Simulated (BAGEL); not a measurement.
**C2H4AlCl (SMILES C=[CH][AlH][Cl]): a chain of runs**

Wanted: the energy (HF/6-31G*), then a single-point energy (NEVPT2(2,2)/6-31G*) of C2H4AlCl. 

Program for the calculation: BAGEL 1.2.2.

2 further runs of the same task are left out: 2 set aside as unsound or not needed.

## (1) The molecule

The species is C2H4AlCl (8 atoms), meant as a singlet with charge 0. As SMILES, `C=[CH][AlH][Cl]`. The Al3–H8 distance was set to 2.995 Å, away from the relaxed value. At this shape a bond of the SMILES string is far longer than usual.

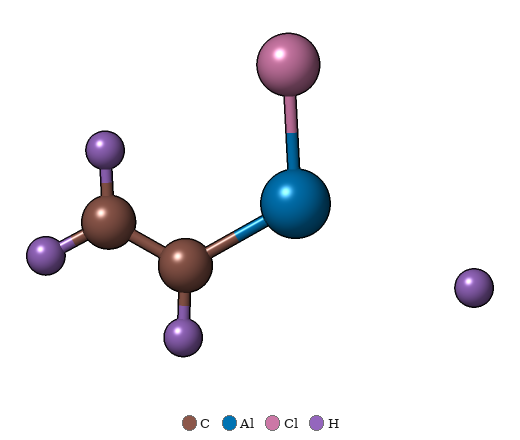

Viewed from a chosen angle; carbon brown, aluminium blue, chlorine pink, hydrogen purple.

## (2) The energy at HF/6-31G(d) (density fitting with svp-jkfit, spherical functions) (run 1)

The input, calc.json:

```json
{ "bagel": [

{
  "title": "molecule",
  "basis": "6-31gs.json",
  "df_basis": "svp-jkfit",
  "geometry": [
    { "atom": "C", "xyz": [ -2.22591974,  4.27093222, -1.82666785 ] },
    { "atom": "C", "xyz": [ -0.68371425,  2.71209714, -0.57774786 ] },
    { "atom": "Al", "xyz": [ -1.01630605, -0.90899606, -0.83777417 ] },
    { "atom": "Cl", "xyz": [ -3.93366524, -2.26733120, -3.17271977 ] },
    { "atom": "H", "xyz": [ -3.72957482,  3.56511951, -3.03684846 ] },
    { "atom": "H", "xyz": [ -2.06774966,  6.31788356, -1.70572538 ] },
    { "atom": "H", "xyz": [  0.77364254,  3.57589095,  0.59482720 ] },
    { "atom": "H", "xyz": [  2.24461669, -4.72393737,  1.77936612 ] }
  ]
},
{
  "title": "hf"
},
{
  "title": "print",
  "file": "orbitals.molden",
  "orbitals": true
}

]}
```

The basis set 6-31G* is read from a file made from the Basis Set Exchange's data (not shown).

Launch:

```sh
$ BAGEL_NUM_THREADS=1 BAGEL calc.json > calc.out
```

What it wrote:

```text
* using 1 threads per process

  ===============================================================
  ===============================================================

  *** Geometry ***

  { "atom" : "C", "xyz" : [     -2.225920,      4.270932,     -1.826668 ] },
  { "atom" : "C", "xyz" : [     -0.683714,      2.712097,     -0.577748 ] },
  { "atom" : "Al", "xyz" : [     -1.016306,     -0.908996,     -0.837774 ] },
  { "atom" : "Cl", "xyz" : [     -3.933665,     -2.267331,     -3.172720 ] },
  { "atom" : "H", "xyz" : [     -3.729575,      3.565120,     -3.036848 ] },
  { "atom" : "H", "xyz" : [     -2.067750,      6.317884,     -1.705725 ] },
  { "atom" : "H", "xyz" : [      0.773643,      3.575891,      0.594827 ] },
  { "atom" : "H", "xyz" : [      2.244617,     -4.723937,      1.779366 ] },

  Number of auxiliary basis functions:      478

  Since a DF basis is specified, we compute 2- and 3-index integrals:
    o Being stored without compression. Storage requirement is 0.020 GB

  Number of basis functions:       72
  Number of electrons      :       46

    * METHOD: MOLECULE                             0.27

  *** RHF ***

  === Nuclear Repulsion ===
   169.5372117291

      * DIIS with orbital gradients will be used.

  === RHF iteration (6-31gs.json) ===
      0       -779.25821159          0.01266164           0.05
      1       -779.34256935          0.00446110           0.05
      2       -779.35285698          0.00134040           0.05
      3       -779.35409519          0.00019049           0.05
      4       -779.35413565          0.00007050           0.05
      5       -779.35414089          0.00002014           0.05
      6       -779.35414139          0.00000674           0.05
      7       -779.35414143          0.00000234           0.05
      8       -779.35414144          0.00000092           0.05
      9       -779.35414144          0.00000024           0.05
     10       -779.35414144          0.00000011           0.05
     11       -779.35414144          0.00000004           0.05
     12       -779.35414144          0.00000001           0.05
     13       -779.35414144          0.00000000           0.05
    * SCF iteration converged.

    * Permanent dipole moment:
           (    0.302571,    -1.595158,     0.245965) a.u.

    * METHOD: HF                                   0.86

    * METHOD: PRINT                                0.01

  ===============================================================
```

Run time: 1.4 s. Hardware: 1 thread of Intel Xeon Platinum 8488C (Sapphire Rapids), shared host; peak memory 0.15 GiB.

## (3) A single-point energy at NEVPT2(2,2)/6-31G(d) (density fitting with svp-jkfit, spherical functions) (run 2)

The input, job.json:

```json
{ "bagel" : [

{
  "title" : "molecule",
  "basis" : "6-31gs.json",
  "df_basis" : "svp-jkfit",
  "geometry" : [
    { "atom" : "C", "xyz" : [    -2.22591974,     4.27093222,    -1.82666785 ] },
    { "atom" : "C", "xyz" : [    -0.68371425,     2.71209714,    -0.57774786 ] },
    { "atom" : "Al", "xyz" : [    -1.01630605,    -0.90899606,    -0.83777417 ] },
    { "atom" : "Cl", "xyz" : [    -3.93366524,    -2.26733120,    -3.17271977 ] },
    { "atom" : "H", "xyz" : [    -3.72957482,     3.56511951,    -3.03684846 ] },
    { "atom" : "H", "xyz" : [    -2.06774966,     6.31788356,    -1.70572538 ] },
    { "atom" : "H", "xyz" : [     0.77364254,     3.57589095,     0.59482720 ] },
    { "atom" : "H", "xyz" : [     2.24461669,    -4.72393737,     1.77936612 ] }
  ]
},

{ "title" : "hf" },

{ "title" : "casscf", "nstate" : 1, "nact" : 2, "nclosed" : 22, "active" : [23, 24], "maxiter" : 200, "natocc" : true },

{ "title" : "nevpt2", "nstate" : 1, "nact" : 2, "nclosed" : 22, "active" : [23, 24], "maxiter" : 200, "natocc" : true, "ncore" : 12 },

{ "title" : "print", "file" : "orbitals.molden", "orbitals" : true }

]}
```

The basis set 6-31G* is read from a file made from the Basis Set Exchange's data (not shown).

Launch:

```sh
$ BAGEL_NUM_THREADS=1 BAGEL job.json > job.out
```

What it wrote:

```text
* using 1 threads per process

  ===============================================================
  ===============================================================

  *** Geometry ***

  { "atom" : "C", "xyz" : [     -2.225920,      4.270932,     -1.826668 ] },
  { "atom" : "C", "xyz" : [     -0.683714,      2.712097,     -0.577748 ] },
  { "atom" : "Al", "xyz" : [     -1.016306,     -0.908996,     -0.837774 ] },
  { "atom" : "Cl", "xyz" : [     -3.933665,     -2.267331,     -3.172720 ] },
  { "atom" : "H", "xyz" : [     -3.729575,      3.565120,     -3.036848 ] },
  { "atom" : "H", "xyz" : [     -2.067750,      6.317884,     -1.705725 ] },
  { "atom" : "H", "xyz" : [      0.773643,      3.575891,      0.594827 ] },
  { "atom" : "H", "xyz" : [      2.244617,     -4.723937,      1.779366 ] },

  Number of auxiliary basis functions:      478

  Since a DF basis is specified, we compute 2- and 3-index integrals:
    o Being stored without compression. Storage requirement is 0.020 GB

  Number of basis functions:       72
  Number of electrons      :       46

    * METHOD: MOLECULE                             0.22

  *** RHF ***

  === Nuclear Repulsion ===
   169.5372117291

      * DIIS with orbital gradients will be used.

  === RHF iteration (6-31gs.json) ===
      0       -779.25821159          0.01266164           0.05
      1       -779.34256935          0.00446110           0.05
      2       -779.35285698          0.00134040           0.05
      3       -779.35409519          0.00019049           0.05
      4       -779.35413565          0.00007050           0.05
      5       -779.35414089          0.00002014           0.05
      6       -779.35414139          0.00000674           0.05
      7       -779.35414143          0.00000234           0.05
      8       -779.35414144          0.00000092           0.05
      9       -779.35414144          0.00000024           0.05
     10       -779.35414144          0.00000011           0.05
     11       -779.35414144          0.00000004           0.05
     12       -779.35414144          0.00000001           0.05
     13       -779.35414144          0.00000000           0.05
    * SCF iteration converged.

    * Permanent dipole moment:
           (    0.302571,    -1.595158,     0.245965) a.u.

    * METHOD: HF                                   0.84

  ---------------------------
      CASSCF calculation
  ---------------------------

    ==== Active orbitals : =====
         Orbital 23
         Orbital 24
    ============================

    * nstate   :      1
    * nclosed  :     22
    * nact     :      2
    * nvirt    :     48
  === CASSCF iteration (6-31gs.json) ===

    * Using the second-order algorithm

      0  0      -779.38816701     4.48e-03      0.02

      1  0      -779.40928744     9.42e-04      0.27

      2  0      -779.41001892     3.01e-04      0.26

      3  0      -779.41005389     8.96e-05      0.27

      4  0      -779.41005666     2.54e-05      0.26

      5  0      -779.41005688     7.14e-06      0.26

      6  0      -779.41005689     2.01e-06      0.26

      7  0      -779.41005690     5.64e-07      0.26

      8  0      -779.41005690     1.58e-07      0.24

      9  0      -779.41005690     4.45e-08      0.23

     10  0      -779.41005690     1.25e-08      0.21

     11  0      -779.41005690     3.52e-09      0.21

    * Second-order optimization converged. *

     guess   0:   closed 1.                   open ..

  === FCI iteration ===

      0  0      -779.34681979     7.27e-02      0.00
      1  0      -779.40653998     1.65e-02      0.00
      2  0 *    -779.41005690     2.56e-16      0.00

     * ci vector, state   0, <S^2> = 0.0000
       2.     0.9157374106
       .2    -0.4017772950

    * METHOD: CASSCF                               2.88

    * freezing 12 orbitals

  === DF-NEVPT2 calculation ===

    * 3-index integral transformation done
    * assembly done

      NEVPT2 correlation energy:   -0.4106348267      0.09

          (+0)     -0.3899027834
          (+0)'    -0.0021780110
          (+1)     -0.0076218526
          (+1)'    -0.0000000000
          (+2)     -0.0001183300
          (-1)     -0.0104061583
          (-1)'     0.0000000000
          (-2)     -0.0004076914

      NEVPT2 total energy:       -779.8206917220

    * METHOD: NEVPT2                               0.18

    * METHOD: PRINT                                0.01

  ===============================================================
```

Run time: 4.5 s. Hardware: 1 thread of Intel Xeon Platinum 8488C (Sapphire Rapids), shared host; peak memory 0.15 GiB.

## (4) What came out

| quantity | value |
| --- | --- |
| run 1, HF/6-31G*: total energy | -779.35414 Eh |
| run 1, HF/6-31G*: dipole moment | 4.17 D |
| run 1, HF/6-31G*: HOMO energy | -8.37 eV |
| run 1, HF/6-31G*: LUMO energy | 0.19 eV |
| run 1, HF/6-31G*: HOMO–LUMO gap | 8.56 eV |
| run 2, NEVPT2(2,2)/6-31G*: total energy | -779.82069 Eh |
